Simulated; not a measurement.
**AlH$_{2}$SBrF$_{2}$: molecular dynamics (part 1 of 3)**

System: AlH$_{2}$SBrF$_{2}$.
Method: RKS PBE0-D4/def2-SVP.

It belongs to a series of runs on one base structure; here: dynamics from the highest image of the converged band. Figures and captions count atoms from 1; the log counts them from 0 in places.

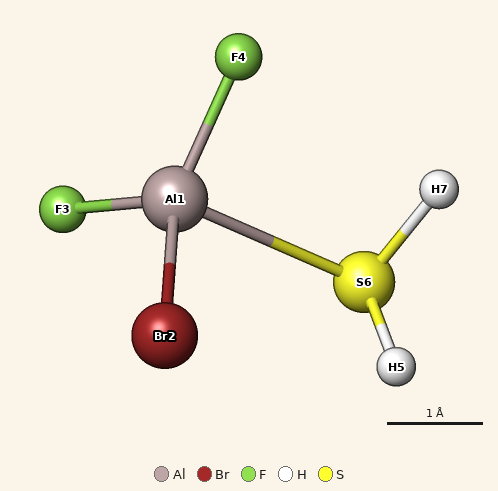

Fig. 1: The starting structure (ball-and-stick view, seen at a tilt; atoms are numbered from 1 in the order of the input). Sticks mark near contacts. Bond lengths as drawn: Al–Br 2.26 Å, Al–F 1.66 to 1.67 Å, Al–S 2.50 Å and H–S 1.35 Å.

The input:
```yaml
crystal:
  periodic: [false, false, false]
  atoms:
    - { symbol: Al, position_ang: [-0.878548, -0.51128, -0.044451] }
    - { symbol: Br, position_ang: [0.236665, -2.303594, 0.76223] }
    - { symbol: F, position_ang: [-1.65496, -0.673537, -1.503648] }
    - { symbol: F, position_ang: [-1.529121, 0.542792, 1.070758] }
    - { symbol: H, position_ang: [1.966471, 0.214037, -0.100692] }
    - { symbol: S, position_ang: [1.014472, 0.998884, -0.65424] }
    - { symbol: H, position_ang: [0.845022, 1.732697, 0.470144] }
basis:
  gaussian: { orbitals: def2-SVP }
hamiltonian:
  xc: pbe0
  dispersion: d4
md:
  timestep: 0.5
  n_steps: 200
  ensemble: nve
  temperature: 300.0
  initial_velocities: maxwell_boltzmann
  seed: 11433
```

Command:
```bash
dft run input.yaml --threads 2 --pin off --max-ram 3072MiB --backend cpu --events-out ev --progress --plain --runs-dir out
```

Log:
```
Engine: dft, x86_64-unknown-linux-gnu
Functional definition: PBE0
  parameter a = 0.25
  parameter kappa = 0.804
  parameter beta = 0.06672455060314922
  exchange = (1 - a)*pbe_x(kappa = kappa, mu = beta*pi^2/3) + a*exact_x
  correlation = pbe_c(beta = beta)
1054 factors; integrals over basis functions are off by at most 3.5e-4 eV
mean field evaluation 1: about -92909.3208 eV, gradient 4.8e1 eV
mean field evaluation 2: about -92904.1581 eV, gradient 7.7e1 eV
mean field evaluation 4: about -92912.9767 eV, gradient 1.4e0 eV
mean field evaluation 8: about -92912.9962 eV, gradient 2.9e-2 eV
mean field -92912.99617992 eV, -3414.4896309211 hartree, gradient 4.2e-5 eV, S^2 0.000000; 0 other end points of the search recorded, 0 dependent functions left out
the calculation of the forces begins
reference -92912.99620937 eV, -3414.4896320036 hartree; 42, 42 occupied and 64, 64 virtual orbitals, 1054 factors
md step     0: t =     0.00 fs  T =   300.0 K  F+E_penalty+E_count = -92913.15914522 eV  E_kin = 0.193890 eV  conserved = -92912.96525522 eV  (24 SCF iters)
these checks for a lower state are left out or cut short: starts, cluster_reference, orbital_swaps, neighbouring_geometries, increment
1054 factors; integrals over basis functions are off by at most 3.5e-4 eV
mean field evaluation 16: about -92912.9783 eV, gradient 8.6e-4 eV
mean field -92912.99433605 eV, -3414.4895631604 hartree, gradient 1.6e-5 eV, S^2 0.000000; 0 other end points of the search recorded, 0 dependent functions left out
the calculation of the forces begins
reference -92912.99436550 eV, -3414.4895642426 hartree; 42, 42 occupied and 64, 64 virtual orbitals, 1054 factors
md step     1: t =     0.50 fs  T =   297.1 K  F+E_penalty+E_count = -92913.15726370 eV  E_kin = 0.192034 eV  conserved = -92912.96522960 eV  (30 SCF iters)
[... from here on the SCF iterations and repeated set-up lines of each step are left out, up to the last step ...]
md step     2: t =     1.00 fs  T =   289.5 K  F+E_penalty+E_count = -92913.15225292 eV  E_kin = 0.187087 eV  conserved = -92912.96516580 eV  (31 SCF iters)
md step     3: t =     1.50 fs  T =   278.6 K  F+E_penalty+E_count = -92913.14511539 eV  E_kin = 0.180036 eV  conserved = -92912.96507982 eV  (30 SCF iters)
md step     4: t =     2.00 fs  T =   266.5 K  F+E_penalty+E_count = -92913.13720131 eV  E_kin = 0.172208 eV  conserved = -92912.96499354 eV  (23 SCF iters)
md step     5: t =     2.50 fs  T =   255.2 K  F+E_penalty+E_count = -92913.12986524 eV  E_kin = 0.164936 eV  conserved = -92912.96492874 eV  (23 SCF iters)
md step     6: t =     3.00 fs  T =   246.4 K  F+E_penalty+E_count = -92913.12412571 eV  E_kin = 0.159225 eV  conserved = -92912.96490092 eV  (23 SCF iters)
md step     7: t =     3.50 fs  T =   240.6 K  F+E_penalty+E_count = -92913.12042273 eV  E_kin = 0.155508 eV  conserved = -92912.96491479 eV  (23 SCF iters)
md step     8: t =     4.00 fs  T =   237.6 K  F+E_penalty+E_count = -92913.11854118 eV  E_kin = 0.153578 eV  conserved = -92912.96496357 eV  (23 SCF iters)
md step     9: t =     4.50 fs  T =   236.2 K  F+E_penalty+E_count = -92913.11771458 eV  E_kin = 0.152683 eV  conserved = -92912.96503174 eV  (23 SCF iters)
md step    10: t =     5.00 fs  T =   234.8 K  F+E_penalty+E_count = -92913.11686760 eV  E_kin = 0.151768 eV  conserved = -92912.96509971 eV  (23 SCF iters)
md step    11: t =     5.50 fs  T =   231.7 K  F+E_penalty+E_count = -92913.11492162 eV  E_kin = 0.149772 eV  conserved = -92912.96515006 eV  (30 SCF iters)
md step    12: t =     6.00 fs  T =   225.8 K  F+E_penalty+E_count = -92913.11107838 eV  E_kin = 0.145909 eV  conserved = -92912.96516942 eV  (30 SCF iters)
md step    13: t =     6.50 fs  T =   216.4 K  F+E_penalty+E_count = -92913.10502705 eV  E_kin = 0.139875 eV  conserved = -92912.96515240 eV  (30 SCF iters)
md step    14: t =     7.00 fs  T =   204.1 K  F+E_penalty+E_count = -92913.09703341 eV  E_kin = 0.131932 eV  conserved = -92912.96510133 eV  (23 SCF iters)
md step    15: t =     7.50 fs  T =   190.1 K  F+E_penalty+E_count = -92913.08790242 eV  E_kin = 0.122876 eV  conserved = -92912.96502629 eV  (23 SCF iters)
md step    16: t =     8.00 fs  T =   176.2 K  F+E_penalty+E_count = -92913.07881622 eV  E_kin = 0.113873 eV  conserved = -92912.96494322 eV  (24 SCF iters)
md step    17: t =     8.50 fs  T =   164.3 K  F+E_penalty+E_count = -92913.07107443 eV  E_kin = 0.106201 eV  conserved = -92912.96487294 eV  (23 SCF iters)
md step    18: t =     9.00 fs  T =   156.2 K  F+E_penalty+E_count = -92913.06577949 eV  E_kin = 0.100946 eV  conserved = -92912.96483311 eV  (26 SCF iters)
md step    19: t =     9.50 fs  T =   152.7 K  F+E_penalty+E_count = -92913.06355386 eV  E_kin = 0.098719 eV  conserved = -92912.96483509 eV  (23 SCF iters)
md step    20: t =    10.00 fs  T =   153.9 K  F+E_penalty+E_count = -92913.06436500 eV  E_kin = 0.099486 eV  conserved = -92912.96487911 eV  (23 SCF iters)
md step    21: t =    10.50 fs  T =   158.7 K  F+E_penalty+E_count = -92913.06752356 eV  E_kin = 0.102570 eV  conserved = -92912.96495371 eV  (23 SCF iters)
md step    22: t =    11.00 fs  T =   165.3 K  F+E_penalty+E_count = -92913.07186299 eV  E_kin = 0.106824 eV  conserved = -92912.96503906 eV  (23 SCF iters)
md step    23: t =    11.50 fs  T =   171.7 K  F+E_penalty+E_count = -92913.07605060 eV  E_kin = 0.110938 eV  conserved = -92912.96511229 eV  (23 SCF iters)
md step    24: t =    12.00 fs  T =   176.1 K  F+E_penalty+E_count = -92913.07894214 eV  E_kin = 0.113787 eV  conserved = -92912.96515480 eV  (30 SCF iters)
md step    25: t =    12.50 fs  T =   177.5 K  F+E_penalty+E_count = -92913.07987855 eV  E_kin = 0.114723 eV  conserved = -92912.96515585 eV  (30 SCF iters)
md step    26: t =    13.00 fs  T =   176.0 K  F+E_penalty+E_count = -92913.07885297 eV  E_kin = 0.113737 eV  conserved = -92912.96511595 eV  (30 SCF iters)
md step    27: t =    13.50 fs  T =   172.5 K  F+E_penalty+E_count = -92913.07650420 eV  E_kin = 0.111458 eV  conserved = -92912.96504636 eV  (24 SCF iters)
md step    28: t =    14.00 fs  T =   168.6 K  F+E_penalty+E_count = -92913.07393897 eV  E_kin = 0.108973 eV  conserved = -92912.96496575 eV  (23 SCF iters)
md step    29: t =    14.50 fs  T =   166.4 K  F+E_penalty+E_count = -92913.07242848 eV  E_kin = 0.107531 eV  conserved = -92912.96489731 eV  (23 SCF iters)
md step    30: t =    15.00 fs  T =   167.4 K  F+E_penalty+E_count = -92913.07305133 eV  E_kin = 0.108191 eV  conserved = -92912.96486051 eV  (24 SCF iters)
md step    31: t =    15.50 fs  T =   172.6 K  F+E_penalty+E_count = -92913.07638839 eV  E_kin = 0.111522 eV  conserved = -92912.96486601 eV  (24 SCF iters)
md step    32: t =    16.00 fs  T =   181.7 K  F+E_penalty+E_count = -92913.08235526 eV  E_kin = 0.117443 eV  conserved = -92912.96491261 eV  (24 SCF iters)
md step    33: t =    16.50 fs  T =   193.8 K  F+E_penalty+E_count = -92913.09021943 eV  E_kin = 0.125231 eV  conserved = -92912.96498819 eV  (23 SCF iters)
md step    34: t =    17.00 fs  T =   206.9 K  F+E_penalty+E_count = -92913.09878827 eV  E_kin = 0.133714 eV  conserved = -92912.96507418 eV  (24 SCF iters)
md step    35: t =    17.50 fs  T =   219.0 K  F+E_penalty+E_count = -92913.10670206 eV  E_kin = 0.141552 eV  conserved = -92912.96515037 eV  (30 SCF iters)
md step    36: t =    18.00 fs  T =   228.3 K  F+E_penalty+E_count = -92913.11274940 eV  E_kin = 0.147549 eV  conserved = -92912.96520089 eV  (30 SCF iters)
md step    37: t =    18.50 fs  T =   233.5 K  F+E_penalty+E_count = -92913.11612593 eV  E_kin = 0.150910 eV  conserved = -92912.96521585 eV  (30 SCF iters)
md step    38: t =    19.00 fs  T =   234.3 K  F+E_penalty+E_count = -92913.11659295 eV  E_kin = 0.151400 eV  conserved = -92912.96519315 eV  (30 SCF iters)
md step    39: t =    19.50 fs  T =   231.1 K  F+E_penalty+E_count = -92913.11451129 eV  E_kin = 0.149373 eV  conserved = -92912.96513844 eV  (25 SCF iters)
md step    40: t =    20.00 fs  T =   225.4 K  F+E_penalty+E_count = -92913.11074845 eV  E_kin = 0.145683 eV  conserved = -92912.96506515 eV  (30 SCF iters)
md step    41: t =    20.50 fs  T =   218.9 K  F+E_penalty+E_count = -92913.10646820 eV  E_kin = 0.141477 eV  conserved = -92912.96499112 eV  (23 SCF iters)
md step    42: t =    21.00 fs  T =   213.4 K  F+E_penalty+E_count = -92913.10284133 eV  E_kin = 0.137905 eV  conserved = -92912.96493623 eV  (24 SCF iters)
md step    43: t =    21.50 fs  T =   210.1 K  F+E_penalty+E_count = -92913.10073422 eV  E_kin = 0.135818 eV  conserved = -92912.96491636 eV  (23 SCF iters)
md step    44: t =    22.00 fs  T =   209.7 K  F+E_penalty+E_count = -92913.10046151 eV  E_kin = 0.135523 eV  conserved = -92912.96493832 eV  (23 SCF iters)
md step    45: t =    22.50 fs  T =   211.5 K  F+E_penalty+E_count = -92913.10168154 eV  E_kin = 0.136685 eV  conserved = -92912.96499694 eV  (23 SCF iters)
md step    46: t =    23.00 fs  T =   214.1 K  F+E_penalty+E_count = -92913.10347805 eV  E_kin = 0.138402 eV  conserved = -92912.96507617 eV  (23 SCF iters)
md step    47: t =    23.50 fs  T =   215.8 K  F+E_penalty+E_count = -92913.10461138 eV  E_kin = 0.139458 eV  conserved = -92912.96515374 eV  (30 SCF iters)
md step    48: t =    24.00 fs  T =   214.5 K  F+E_penalty+E_count = -92913.10386697 eV  E_kin = 0.138660 eV  conserved = -92912.96520729 eV  (29 SCF iters)
md step    49: t =    24.50 fs  T =   209.2 K  F+E_penalty+E_count = -92913.10040187 eV  E_kin = 0.135180 eV  conserved = -92912.96522166 eV  (29 SCF iters)
md step    50: t =    25.00 fs  T =   199.3 K  F+E_penalty+E_count = -92913.09398935 eV  E_kin = 0.128798 eV  conserved = -92912.96519138 eV  (29 SCF iters)
md step    51: t =    25.50 fs  T =   185.6 K  F+E_penalty+E_count = -92913.08510308 eV  E_kin = 0.119980 eV  conserved = -92912.96512309 eV  (29 SCF iters)
md step    52: t =    26.00 fs  T =   169.9 K  F+E_penalty+E_count = -92913.07481446 eV  E_kin = 0.109781 eV  conserved = -92912.96503304 eV  (24 SCF iters)
md step    53: t =    26.50 fs  T =   154.1 K  F+E_penalty+E_count = -92913.06453300 eV  E_kin = 0.099589 eV  conserved = -92912.96494409 eV  (23 SCF iters)
md step    54: t =    27.00 fs  T =   140.5 K  F+E_penalty+E_count = -92913.05565295 eV  E_kin = 0.090775 eV  conserved = -92912.96487831 eV  (23 SCF iters)
md step    55: t =    27.50 fs  T =   130.5 K  F+E_penalty+E_count = -92913.04920785 eV  E_kin = 0.084357 eV  conserved = -92912.96485103 eV  (22 SCF iters)
md step    56: t =    28.00 fs  T =   125.0 K  F+E_penalty+E_count = -92913.04563034 eV  E_kin = 0.080764 eV  conserved = -92912.96486644 eV  (22 SCF iters)
md step    57: t =    28.50 fs  T =   123.4 K  F+E_penalty+E_count = -92913.04468490 eV  E_kin = 0.079768 eV  conserved = -92912.96491699 eV  (24 SCF iters)
md step    58: t =    29.00 fs  T =   124.7 K  F+E_penalty+E_count = -92913.04558278 eV  E_kin = 0.080596 eV  conserved = -92912.96498673 eV  (23 SCF iters)
md step    59: t =    29.50 fs  T =   127.1 K  F+E_penalty+E_count = -92913.04723011 eV  E_kin = 0.082174 eV  conserved = -92912.96505636 eV  (23 SCF iters)
md step    60: t =    30.00 fs  T =   129.1 K  F+E_penalty+E_count = -92913.04852901 eV  E_kin = 0.083420 eV  conserved = -92912.96510904 eV  (25 SCF iters)
md step    61: t =    30.50 fs  T =   129.2 K  F+E_penalty+E_count = -92913.04864980 eV  E_kin = 0.083517 eV  conserved = -92912.96513275 eV  (29 SCF iters)
md step    62: t =    31.00 fs  T =   127.0 K  F+E_penalty+E_count = -92913.04722195 eV  E_kin = 0.082099 eV  conserved = -92912.96512255 eV  (29 SCF iters)
md step    63: t =    31.50 fs  T =   122.7 K  F+E_penalty+E_count = -92913.04441394 eV  E_kin = 0.079333 eV  conserved = -92912.96508075 eV  (23 SCF iters)
md step    64: t =    32.00 fs  T =   117.4 K  F+E_penalty+E_count = -92913.04089553 eV  E_kin = 0.075879 eV  conserved = -92912.96501687 eV  (23 SCF iters)
md step    65: t =    32.50 fs  T =   112.5 K  F+E_penalty+E_count = -92913.03768597 eV  E_kin = 0.072740 eV  conserved = -92912.96494573 eV  (23 SCF iters)
md step    66: t =    33.00 fs  T =   109.9 K  F+E_penalty+E_count = -92913.03591110 eV  E_kin = 0.071025 eV  conserved = -92912.96488615 eV  (24 SCF iters)
md step    67: t =    33.50 fs  T =   110.9 K  F+E_penalty+E_count = -92913.03650848 eV  E_kin = 0.071653 eV  conserved = -92912.96485564 eV  (23 SCF iters)
md step    68: t =    34.00 fs  T =   116.2 K  F+E_penalty+E_count = -92913.03995319 eV  E_kin = 0.075088 eV  conserved = -92912.96486553 eV  (22 SCF iters)
md step    69: t =    34.50 fs  T =   125.6 K  F+E_penalty+E_count = -92913.04608379 eV  E_kin = 0.081167 eV  conserved = -92912.96491644 eV  (24 SCF iters)
md step    70: t =    35.00 fs  T =   137.9 K  F+E_penalty+E_count = -92913.05409370 eV  E_kin = 0.089096 eV  conserved = -92912.96499761 eV  (23 SCF iters)
md step    71: t =    35.50 fs  T =   151.0 K  F+E_penalty+E_count = -92913.06270231 eV  E_kin = 0.097613 eV  conserved = -92912.96508925 eV  (24 SCF iters)
md step    72: t =    36.00 fs  T =   162.9 K  F+E_penalty+E_count = -92913.07046430 eV  E_kin = 0.105296 eV  conserved = -92912.96516834 eV  (23 SCF iters)
md step    73: t =    36.50 fs  T =   171.6 K  F+E_penalty+E_count = -92913.07612910 eV  E_kin = 0.110914 eV  conserved = -92912.96521557 eV  (30 SCF iters)
md step    74: t =    37.00 fs  T =   176.0 K  F+E_penalty+E_count = -92913.07894828 eV  E_kin = 0.113729 eV  conserved = -92912.96521962 eV  (30 SCF iters)
md step    75: t =    37.50 fs  T =   175.9 K  F+E_penalty+E_count = -92913.07885204 eV  E_kin = 0.113671 eV  conserved = -92912.96518079 eV  (30 SCF iters)
md step    76: t =    38.00 fs  T =   172.3 K  F+E_penalty+E_count = -92913.07644615 eV  E_kin = 0.111336 eV  conserved = -92912.96511009 eV  (31 SCF iters)
md step    77: t =    38.50 fs  T =   166.8 K  F+E_penalty+E_count = -92913.07283415 eV  E_kin = 0.107807 eV  conserved = -92912.96502757 eV  (23 SCF iters)
md step    78: t =    39.00 fs  T =   161.5 K  F+E_penalty+E_count = -92913.06930606 eV  E_kin = 0.104350 eV  conserved = -92912.96495600 eV  (23 SCF iters)
md step    79: t =    39.50 fs  T =   157.9 K  F+E_penalty+E_count = -92913.06698142 eV  E_kin = 0.102067 eV  conserved = -92912.96491473 eV  (23 SCF iters)
md step    80: t =    40.00 fs  T =   157.2 K  F+E_penalty+E_count = -92913.06650641 eV  E_kin = 0.101592 eV  conserved = -92912.96491395 eV  (26 SCF iters)
md step    81: t =    40.50 fs  T =   159.3 K  F+E_penalty+E_count = -92913.06789320 eV  E_kin = 0.102941 eV  conserved = -92912.96495205 eV  (23 SCF iters)
md step    82: t =    41.00 fs  T =   163.3 K  F+E_penalty+E_count = -92913.07054209 eV  E_kin = 0.105525 eV  conserved = -92912.96501702 eV  (23 SCF iters)
md step    83: t =    41.50 fs  T =   167.6 K  F+E_penalty+E_count = -92913.07342697 eV  E_kin = 0.108336 eV  conserved = -92912.96509091 eV  (23 SCF iters)
md step    84: t =    42.00 fs  T =   170.5 K  F+E_penalty+E_count = -92913.07537651 eV  E_kin = 0.110222 eV  conserved = -92912.96515487 eV  (23 SCF iters)
md step    85: t =    42.50 fs  T =   170.5 K  F+E_penalty+E_count = -92913.07536973 eV  E_kin = 0.110175 eV  conserved = -92912.96519429 eV  (30 SCF iters)
md step    86: t =    43.00 fs  T =   166.4 K  F+E_penalty+E_count = -92913.07277473 eV  E_kin = 0.107575 eV  conserved = -92912.96520013 eV  (30 SCF iters)
md step    87: t =    43.50 fs  T =   158.3 K  F+E_penalty+E_count = -92913.06749308 eV  E_kin = 0.102323 eV  conserved = -92912.96517053 eV  (30 SCF iters)
md step    88: t =    44.00 fs  T =   146.8 K  F+E_penalty+E_count = -92913.05999035 eV  E_kin = 0.094880 eV  conserved = -92912.96511074 eV  (24 SCF iters)
md step    89: t =    44.50 fs  T =   133.3 K  F+E_penalty+E_count = -92913.05121095 eV  E_kin = 0.086178 eV  conserved = -92912.96503290 eV  (23 SCF iters)
md step    90: t =    45.00 fs  T =   119.8 K  F+E_penalty+E_count = -92913.04238485 eV  E_kin = 0.077431 eV  conserved = -92912.96495385 eV  (23 SCF iters)
md step    91: t =    45.50 fs  T =   108.1 K  F+E_penalty+E_count = -92913.03475569 eV  E_kin = 0.069863 eV  conserved = -92912.96489277 eV  (23 SCF iters)
md step    92: t =    46.00 fs  T =    99.7 K  F+E_penalty+E_count = -92913.02928069 eV  E_kin = 0.064415 eV  conserved = -92912.96486568 eV  (23 SCF iters)
md step    93: t =    46.50 fs  T =    95.2 K  F+E_penalty+E_count = -92913.02638205 eV  E_kin = 0.061502 eV  conserved = -92912.96488022 eV  (23 SCF iters)
md step    94: t =    47.00 fs  T =    94.2 K  F+E_penalty+E_count = -92913.02582853 eV  E_kin = 0.060896 eV  conserved = -92912.96493220 eV  (24 SCF iters)
md step    95: t =    47.50 fs  T =    95.6 K  F+E_penalty+E_count = -92913.02679772 eV  E_kin = 0.061790 eV  conserved = -92912.96500780 eV  (24 SCF iters)
md step    96: t =    48.00 fs  T =    97.5 K  F+E_penalty+E_count = -92913.02810482 eV  E_kin = 0.063020 eV  conserved = -92912.96508491 eV  (23 SCF iters)
md step    97: t =    48.50 fs  T =    98.1 K  F+E_penalty+E_count = -92913.02854205 eV  E_kin = 0.063401 eV  conserved = -92912.96514133 eV  (24 SCF iters)
md step    98: t =    49.00 fs  T =    96.0 K  F+E_penalty+E_count = -92913.02722373 eV  E_kin = 0.062063 eV  conserved = -92912.96516112 eV  (23 SCF iters)
md step    99: t =    49.50 fs  T =    90.8 K  F+E_penalty+E_count = -92913.02384014 eV  E_kin = 0.058702 eV  conserved = -92912.96513800 eV  (23 SCF iters)
md step   100: t =    50.00 fs  T =    83.1 K  F+E_penalty+E_count = -92913.01875396 eV  E_kin = 0.053676 eV  conserved = -92912.96507777 eV  (23 SCF iters)
md step   101: t =    50.50 fs  T =    74.1 K  F+E_penalty+E_count = -92913.01291033 eV  E_kin = 0.047914 eV  conserved = -92912.96499622 eV  (23 SCF iters)
md step   102: t =    51.00 fs  T =    66.0 K  F+E_penalty+E_count = -92913.00758597 eV  E_kin = 0.042670 eV  conserved = -92912.96491571 eV  (26 SCF iters)
md step   103: t =    51.50 fs  T =    60.6 K  F+E_penalty+E_count = -92913.00404145 eV  E_kin = 0.039183 eV  conserved = -92912.96485829 eV  (23 SCF iters)
md step   104: t =    52.00 fs  T =    59.3 K  F+E_penalty+E_count = -92913.00317675 eV  E_kin = 0.038337 eV  conserved = -92912.96483939 eV  (23 SCF iters)
md step   105: t =    52.50 fs  T =    62.6 K  F+E_penalty+E_count = -92913.00529058 eV  E_kin = 0.040427 eV  conserved = -92912.96486376 eV  (22 SCF iters)
md step   106: t =    53.00 fs  T =    69.8 K  F+E_penalty+E_count = -92913.01000995 eV  E_kin = 0.045087 eV  conserved = -92912.96492292 eV  (24 SCF iters)
```

Time and hardware: the PBE0-D4/def2-SVP dynamics run behind this (7 atoms in its input) took 7.1 min of wall time on 2 threads of Intel Xeon Platinum 8488C (Sapphire Rapids), with a peak memory of 0.27 GiB. The host was shared, so the time is rough. The program was a development build.
